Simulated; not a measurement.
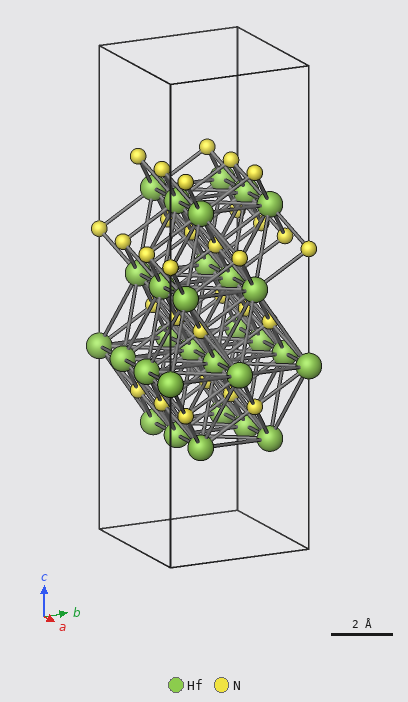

The input geometry (ball-and-stick view of the 3 × 2 repeat of the cell, with the vacuum cut short, seen slightly off an axis).

Run report: HfN, single-point calculation

System: HfN (slab, 8 atoms in the cell).
Method: DFT, PBEsol, plane waves, PAW, no spin polarisation.

Some settings of this run were made unusual or wrong on purpose.

**Input**
```yaml
crystal:
  lattice:
    - [3.1830776066, 0.0, 0.0]
    - [-1.5915388033, 2.7566260695, 0.0]
    - [0.0, 0.0, 24.096401939]
  atoms:
    - { symbol: Hf, position: [0.3333333333, 0.6666666667, 0.3112497882] }
    - { symbol: "N", position: [0.6666666667, 0.3333333333, 0.3651784201] }
    - { symbol: Hf, position: [0.0, 0.0, 0.4191070521] }
    - { symbol: "N", position: [0.3333333333, 0.6666666667, 0.473035684] }
    - { symbol: Hf, position: [0.6666666667, 0.3333333333, 0.526964316] }
    - { symbol: "N", position: [0.0, 0.0, 0.5808929479] }
    - { symbol: Hf, position: [0.3333333333, 0.6666666667, 0.6348215799] }
    - { symbol: "N", position: [0.6666666667, 0.3333333333, 0.6887502118] }
basis:
  ecutwfc: 420
kpoints:
  mp_grid: { grid: [12, 12, 1] }
hamiltonian:
  xc: pbesol
scf:
  occupations: { method: fixed }
  max_iter: 75
output:
  forces: true
  eigenvalues: true
efield:
  axis: 3
  dipole_correction: true
  ramp_width: 0.04
```

Run as:
```bash
dft run input.yaml --threads 2 --pin off --max-ram 5632MiB --backend cpu --events-out ev --progress --plain --runs-dir out
```

**The program's output**
```
Engine: dft, x86_64-unknown-linux-gnu
Pseudopotentials: kind: paw
Pseudopotential: Hf, paw, valence charge 26, recommended cutoff 420 eV (normal), Hf.paw
Pseudopotential: N, paw, valence charge 5, recommended cutoff 420 eV (normal), N.paw
Functional definition: PBEsol
  exchange = pbesol_x
  correlation = pbesol_c
Crystal: 8 atoms, lattice volume = 211.435 Å³
Basis set: ecut = 420 eV, 4185 PW (Γ), exchange–correlation on 48×48×324 points (8 copies of the dense FFT grid, shifted against one another)
Bands: 75, of which v1, the nominal top of the filled ones, is band 62 counted from 1 (61 counted from 0)
Symmetry: 6 space group operations
Space group: P3m1 (ITA 156), of the structure as read, at distance tolerance 6.0e-5 Å
k-points: 19 of 144 (time reversal used)
Non-local potential: Hf, projectors of the file, l = 0: 3, l = 1: 2, l = 2: 2, l = 3: 3
Non-local potential: N, projectors of the file, l = 0: 2, l = 1: 2, l = 2: 1
PAW form: soft (Blöchl's): semilocal exchange-correlation on the pseudo side does not see the compensation charge
PAW frozen core: Hf, regenerated for the run's functional, and the local potential with it (the file was generated under x = pbe(κ = 0.804, μ = 0.2195149727645171), c = pbe(β = 0.06672455060314922))
PAW frozen core: N, regenerated for the run's functional, and the local potential with it (the file was generated under x = pbe(κ = 0.804, μ = 0.2195149727645171), c = pbe(β = 0.06672455060314922))
PAW one-centre angular grid: Hf, 590 points (default); XC on 64 Gauss nodes
PAW one-centre angular grid: N, 110 points (default); XC on 64 Gauss nodes
Initial density: superposition of atomic densities (neutral atoms: chi_scale 0, normalization atom), corrected by the library's trained network
Initial wavefunctions: pseudopotential atomic-orbital guess
Functional: x = pbesol(κ = 0.804, μ = 0.12345679012345678), c = pbesol(β = 0.046)
SCF iter   1: F=—  HF=-63915.919554 eV  |F-HF|=—  |Δ(HF+E_count)|=         —  Δρ=1.17e-2  dr2=5.57e0  ethr=1.77e-3  p=-0.121 e·Å  D=-1.03e-1 V/Å  ΔV_dip=2.49 eV  dr2_dipole=4.41e0  V_vac-E_F(+/−)=7.65/5.16 eV  ⟨swp⟩=5.1  Hψ=5030  notcnv=0  defer=202
efield: sawtooth ramp at fractional position 0.9800 (placed from the atoms, in the widest stretch of the axis that holds none; the zero of the levels goes with the place), width 0.0400; the density the first Hamiltonian is built on has a dipole p = -0.121 e·Å; the dipole correction subtracts the counter field D = -1.03e-1 V/Å, which shifts the + side's vacuum level by +2.49 eV against the − side's; the planar-averaged density in the ramp window peaks in size at 9.2e-5 e/Å³
preconditioner: auto → Resta (q_TF=auto, 2.496 Å⁻¹)  ε∞=3.5  [insulator: Δε(μ)=0.037 eV  Ē_g=17.530 eV  n_scr=60 (ndim 8)  ℏωp=27.5 eV  f_vac=0.505  ε∞_Penn≈3.5  vacuum switching on, ρ_ref=2.2e-2 e/Å³]
SCF iter   2: F=—  HF=-63942.280624 eV  |F-HF|=—  |Δ(HF+E_count)|=    2.64e1  Δρ=1.57e-1  dr2=1.65e3  ethr=1.77e-3  p=-0.603 e·Å  D=-5.16e-1 V/Å  ΔV_dip=12.44 eV  dr2_dipole=1.17e3  V_vac-E_F(+/−)=12.03/-0.41 eV  ⟨swp⟩=4.4  Hψ=2416  notcnv=0  defer=206  κ⁻¹=1.0e0(r=1)
density mixer auto → broyden: gapped, with many states about μ (density of states about μ 0.85 of a free-electron gas's, 60 screened modes)
SCF iter   3: F=—  HF=-63915.835926 eV  |F-HF|=—  |Δ(HF+E_count)|=    2.64e1  Δρ=7.36e-3  dr2=1.29e0  ethr=1.77e-3  p=-0.168 e·Å  D=-1.43e-1 V/Å  ΔV_dip=3.46 eV  dr2_dipole=4.95e-3  V_vac-E_F(+/−)=7.98/4.53 eV  ⟨swp⟩=3.1  Hψ=2055  notcnv=0  defer=206  κ⁻¹=2.2e-4(r=2)
SCF iter   4: F=—  HF=-63915.780947 eV  |F-HF|=—  |Δ(HF+E_count)|=   5.50e-2  Δρ=5.52e-3  dr2=7.16e-1  ethr=1.04e-3  p=-0.165 e·Å  D=-1.41e-1 V/Å  ΔV_dip=3.41 eV  dr2_dipole=3.45e-1  V_vac-E_F(+/−)=8.07/4.66 eV  ⟨swp⟩=2.0  Hψ=1701  notcnv=0  defer=203  κ⁻¹=3.8e-5(r=3)
SCF iter   5: F=—  HF=-63915.768663 eV  |F-HF|=—  |Δ(HF+E_count)|=   1.23e-2  Δρ=3.85e-3  dr2=3.25e-1  ethr=5.77e-4  p=-0.166 e·Å  D=-1.42e-1 V/Å  ΔV_dip=3.43 eV  dr2_dipole=1.51e-1  V_vac-E_F(+/−)=8.00/4.57 eV  ⟨swp⟩=1.4  Hψ=1624  notcnv=0  defer=202  κ⁻¹=3.1e-6(r=4)
SCF iter   6: F=—  HF=-63915.756555 eV  |F-HF|=—  |Δ(HF+E_count)|=   1.21e-2  Δρ=1.79e-3  dr2=2.95e-2  ethr=2.62e-4  p=-0.173 e·Å  D=-1.48e-1 V/Å  ΔV_dip=3.56 eV  dr2_dipole=1.04e-2  V_vac-E_F(+/−)=8.06/4.50 eV  ⟨swp⟩=1.6  Hψ=1313  notcnv=0  defer=202  κ⁻¹=3.9e-7(r=5)
SCF iter   7: F=—  HF=-63915.756066 eV  |F-HF|=—  |Δ(HF+E_count)|=   4.88e-4  Δρ=8.30e-4  dr2=1.82e-2  ethr=2.38e-5  p=-0.177 e·Å  D=-1.51e-1 V/Å  ΔV_dip=3.65 eV  dr2_dipole=6.60e-3  V_vac-E_F(+/−)=8.07/4.42 eV  ⟨swp⟩=2.4  Hψ=1959  notcnv=0  defer=209  κ⁻¹=1.1e-7(r=6)
SCF iter   8: F=—  HF=-63915.755414 eV  |F-HF|=—  |Δ(HF+E_count)|=   6.52e-4  Δρ=3.10e-4  dr2=4.52e-4  ethr=1.47e-5  p=-0.175 e·Å  D=-1.50e-1 V/Å  ΔV_dip=3.61 eV  dr2_dipole=1.43e-4  V_vac-E_F(+/−)=8.04/4.43 eV  ⟨swp⟩=1.8  Hψ=1569  notcnv=0  defer=209  κ⁻¹=3.5e-8(r=7)
SCF iter   9: F=—  HF=-63915.755446 eV  |F-HF|=—  |Δ(HF+E_count)|=   3.15e-5  Δρ=1.54e-4  dr2=8.03e-5  ethr=3.64e-7  p=-0.175 e·Å  D=-1.50e-1 V/Å  ΔV_dip=3.62 eV  dr2_dipole=3.66e-6  V_vac-E_F(+/−)=8.03/4.41 eV  ⟨swp⟩=2.6  Hψ=2257  notcnv=0  defer=202  κ⁻¹=5.1e-9(r=8)
SCF iter  10: F=—  HF=-63915.755474 eV  |F-HF|=—  |Δ(HF+E_count)|=   2.80e-5  Δρ=1.06e-4  dr2=1.64e-4  ethr=6.47e-8  p=-0.175 e·Å  D=-1.50e-1 V/Å  ΔV_dip=3.62 eV  dr2_dipole=6.47e-5  V_vac-E_F(+/−)=8.03/4.41 eV  ⟨swp⟩=2.8  Hψ=2719  notcnv=0  defer=159  κ⁻¹=3.7e-9(r=8)
SCF iter  11: F=—  HF=-63915.755470 eV  |F-HF|=—  |Δ(HF+E_count)|=   3.97e-6  Δρ=3.30e-5  dr2=6.39e-6  ethr=6.47e-8  p=-0.176 e·Å  D=-1.50e-1 V/Å  ΔV_dip=3.62 eV  dr2_dipole=1.13e-7  V_vac-E_F(+/−)=8.03/4.41 eV  ⟨swp⟩=2.1  Hψ=1417  notcnv=0  defer=159  κ⁻¹=8.0e-7(r=8)
SCF iter  12: F=—  HF=-63915.755470 eV  |F-HF|=—  |Δ(HF+E_count)|=   4.84e-7  Δρ=9.47e-6  dr2=5.48e-7  ethr=5.15e-9  p=-0.176 e·Å  D=-1.50e-1 V/Å  ΔV_dip=3.62 eV  dr2_dipole=5.08e-8  V_vac-E_F(+/−)=8.02/4.41 eV  ⟨swp⟩=2.2  Hψ=2129  notcnv=0  defer=159  κ⁻¹=2.8e-7(r=8)
SCF iter  13: F=—  HF=-63915.755470 eV  |F-HF|=—  |Δ(HF+E_count)|=   9.99e-8  Δρ=5.39e-6  dr2=1.80e-7  ethr=4.42e-10  p=-0.175 e·Å  D=-1.50e-1 V/Å  ΔV_dip=3.62 eV  dr2_dipole=1.76e-8  V_vac-E_F(+/−)=8.02/4.41 eV  ⟨swp⟩=2.7  Hψ=2424  notcnv=0  defer=159  κ⁻¹=3.5e-7(r=8)
SCF iter  14: F=—  HF=-63915.755470 eV  |F-HF|=—  |Δ(HF+E_count)|=   8.29e-9  Δρ=3.50e-6  dr2=1.56e-7  ethr=8.06e-11  p=-0.175 e·Å  D=-1.50e-1 V/Å  ΔV_dip=3.62 eV  dr2_dipole=7.77e-8  V_vac-E_F(+/−)=8.02/4.41 eV  ⟨swp⟩=18.2  Hψ=9389  notcnv=0  κ⁻¹=1.1e-7(r=8)
SCF iter  15: F=-63915.755470 eV  HF=-63915.755470 eV  |F-HF|=4.29e-9  |Δ(HF+E_count)|=   4.02e-9  Δρ=1.22e-6  dr2=5.75e-9  ethr=8.06e-11  p=-0.175 e·Å  D=-1.50e-1 V/Å  ΔV_dip=3.62 eV  dr2_dipole=1.06e-9  V_vac-E_F(+/−)=8.02/4.41 eV  ⟨swp⟩=4.1  Hψ=5112  notcnv=0
SCF 1 converged in 15 iterations: F = -63915.755470 eV  dr2 = 5.75e-9
  greatest PAW one-centre occupation: 0.998 electrons in one spin orbital (limit 2), on the Hf atom at site 0 (counted from 0), in its partial waves of l = 3
```

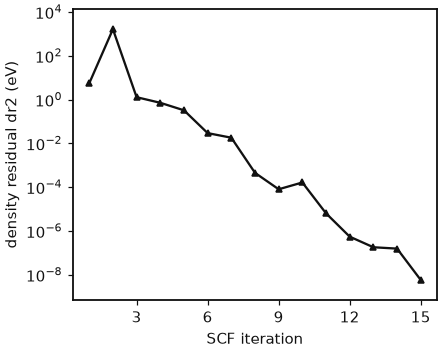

Convergence of the self-consistent field: density residual dr2 against the SCF iteration. The residual falls unevenly and jumps up by a factor of two or more 2 times on the way down.

```
SCF converged after 15 iterations
Stability not checked: this state was not tested for a lower state beside it, because the mixer in use, unlike msr1, does not test its closes by its own steps (another_mixer; see scf.mixing.algorithm and scf.lower_state_search)
Free energy (F): -63915.755470 eV
Harris-Foulkes:  -63915.755470 eV  (|F-HF|=4.29e-9)
Internal energy: -63915.755470 eV  (E = F + TS)
E sigma→0 (E₀):  -63915.755470 eV
Fermi energy:    6.631603 eV
Dipole field:    D = -0.150141 V/Å  (p = -0.175434 e·Å, saw-weighted, corrected)
Work function:   Φ+ = 8.0236 eV   Φ− = 4.4057 eV
Levels:          The Fermi level and band energies are counted from a zero that moves with the ramp; work functions are not
--- Per-component energies (eV) ---
  E_band       = -1340.098965
  E_kinetic    = 2214.287708
  E_local      = -228522.281087  (includes V_loc(G=0)·N_el)
  E_nonlocal   = -4770.079745
  E_hartree    = 112755.226166
  E_xc         = -1429.829790
  E_vxc        = -1369.548740  (∫ρ·V_xc dr)
  E_paw        = -27717.117646  (= ΣΔE_a)
  E_vpaw       = 5605.226197  (= ΣTr[D̂ρ^β])
  E_aug_tail   = 0.000361  (compensation charges beyond the density's cutoff)
  E_efield     = 0.013170  (sawtooth field / dipole correction)
  E_vefield    = -8.168119  (∫n·V_field dr)
  E_ewald      = 83548.908632
  E_core_change = 5.116762  (= ΣΔE_core)
  E_smearing   = -0.000000  (= −TS)
  E_closure    = -0.000000  (closes the sum)
  Σ components = -63915.755470   (vs F -63915.755470, Δ=0.00e0)
--- Forces (eV/Å), atoms counted from 1 ---
  atom   1  Hf     0.00000000    -0.00000000     0.54918341
  atom   2  N      0.00000000     0.00000000     0.00353096
  atom   3  Hf    -0.00000000     0.00000000    -0.90878095
  atom   4  N      0.00000000     0.00000000     0.16845758
  atom   5  Hf     0.00000000    -0.00000000     0.03800421
  atom   6  N     -0.00000000     0.00000000    -1.51176097
  atom   7  Hf     0.00000000    -0.00000000     6.83089802
  atom   8  N     -0.00000000    -0.00000000    -5.16954918
  max |Σ_I F_I| component: 1.69e-5 eV/Å
--- Band table (eV; the first three rows and the last of 19) ---
  k-point 0: bands = ["-56.1847", "-56.0695", "-55.8324", "-54.5790", "-25.3940", "-24.9890", "-24.6590", "-24.6590", "-24.5780", "-24.5485", "-24.5485", "-24.1547", "-24.1547", "-23.4296", "-23.0194", "-23.0194", "-10.6182", "-9.5769", "-8.7332", "-6.1204", "-6.1142", "-6.1142", "-6.0996", "-6.0609", "-6.0609", "-6.0190", "-5.9997", "-5.9997", "-5.9949", "-5.9635", "-5.9464", "-5.9464", "-5.9129", "-5.7959", "-5.7742", "-5.7742", "-5.7629", "-5.7629", "-5.7380", "-5.6630", "-5.5535", "-4.5219", "-4.5148", "-4.5148", "-4.4725", "-4.4725", "-4.4289", "-4.3802", "-1.7482", "-0.0230", "0.6098", "0.6098", "1.7023", "1.7023", "1.9707", "2.8944", "2.8944", "4.8168", "5.3778", "6.2179", "6.2179", "6.4538", "6.7506", "6.7506", "7.1309", "7.8967", "7.8967", "8.2251", "9.0526", "9.0526", "9.3736", "9.5435", "9.5435", "10.0552", "10.5171"]
  k-point 1: bands = ["-56.1816", "-56.0666", "-55.8298", "-54.5762", "-25.3747", "-24.9879", "-24.7139", "-24.6721", "-24.6132", "-24.5583", "-24.5571", "-24.1984", "-24.1642", "-23.4200", "-23.0710", "-23.0301", "-10.4978", "-9.5189", "-8.7631", "-6.1152", "-6.1110", "-6.1104", "-6.0960", "-6.0643", "-6.0613", "-6.0246", "-5.9983", "-5.9969", "-5.9911", "-5.9597", "-5.9486", "-5.9469", "-5.9181", "-5.7956", "-5.7737", "-5.7732", "-5.7641", "-5.7624", "-5.7334", "-5.6674", "-5.5376", "-4.5199", "-4.5125", "-4.5121", "-4.4763", "-4.4731", "-4.4339", "-4.3763", "-1.6025", "-0.1146", "0.6666", "0.7820", "1.2771", "1.7138", "2.2482", "2.4570", "2.7872", "4.9244", "5.0785", "6.0434", "6.2130", "6.3659", "6.7554", "6.8992", "7.3303", "7.6892", "8.0953", "8.5907", "8.9168", "9.0677", "9.3767", "9.7647", "9.8661", "10.1734", "10.4595"]
  k-point 2: bands = ["-56.1734", "-56.0589", "-55.8228", "-54.5685", "-25.3220", "-25.0032", "-24.8488", "-24.7217", "-24.7073", "-24.5852", "-24.5602", "-24.3141", "-24.1901", "-23.3946", "-23.2088", "-23.0595", "-10.1758", "-9.3783", "-8.8443", "-6.1072", "-6.1023", "-6.0964", "-6.0847", "-6.0712", "-6.0625", "-6.0384", "-5.9922", "-5.9898", "-5.9814", "-5.9609", "-5.9488", "-5.9479", "-5.9314", "-5.7960", "-5.7763", "-5.7721", "-5.7625", "-5.7595", "-5.7235", "-5.6790", "-5.4762", "-4.5140", "-4.5048", "-4.5047", "-4.4851", "-4.4749", "-4.4467", "-4.3689", "-1.2105", "-0.2069", "0.6924", "0.7918", "1.0950", "1.6136", "1.7199", "2.3017", "2.5594", "4.6495", "5.0529", "5.4828", "6.1345", "6.2149", "6.7710", "7.3905", "7.3910", "7.8672", "8.4764", "8.6944", "9.1963", "9.5056", "9.7546", "9.9456", "10.1704", "10.3906", "10.7753"]
  k-point 18: bands = ["-56.1335", "-56.0219", "-55.7889", "-54.5312", "-25.2478", "-25.2232", "-25.1716", "-25.0434", "-24.8772", "-24.8411", "-24.6146", "-24.5949", "-24.5153", "-23.5303", "-23.5074", "-23.2759", "-9.1743", "-8.9892", "-8.7112", "-6.1039", "-6.0850", "-6.0839", "-6.0635", "-6.0479", "-6.0394", "-6.0242", "-5.9941", "-5.9748", "-5.9736", "-5.9533", "-5.9391", "-5.9270", "-5.9112", "-5.7937", "-5.7875", "-5.7831", "-5.7479", "-5.7352", "-5.7020", "-5.6873", "-5.0205", "-4.5108", "-4.5041", "-4.4967", "-4.4832", "-4.4571", "-4.4396", "-4.2598", "-0.5913", "-0.4886", "0.1550", "0.3398", "0.9485", "0.9779", "1.1862", "1.2261", "1.5244", "4.3927", "5.6954", "5.7846", "6.2244", "6.5734", "7.5504", "7.8203", "7.9948", "8.8375", "9.2652", "9.6074", "9.9840", "10.7062", "11.5252", "11.6367", "11.6383", "12.2871", "12.4117"]
```

**What the run reported**

```csv
quantity,value
outcome,converged
electrons treated,124
free energy,−63915.7555 eV
Fermi energy,6.632 eV
gap on the k-point mesh,none (metallic)
largest force (length of the vector),6.831 eV/Å
hardware,"2 threads of Intel Xeon (Sapphire Rapids), 64 GiB of memory available, shared host"
wall time,16 s (CPU time 32 s)
peak memory,0.65 GiB
```

The input was spoiled on purpose: fixed occupations whatever the gap (`scf.occupations`). Fixed occupations are valid only where a gap stays open. The program still converged, but the numbers can't be taken as results for the intended system. Notes on the run: filled and empty bands overlap.
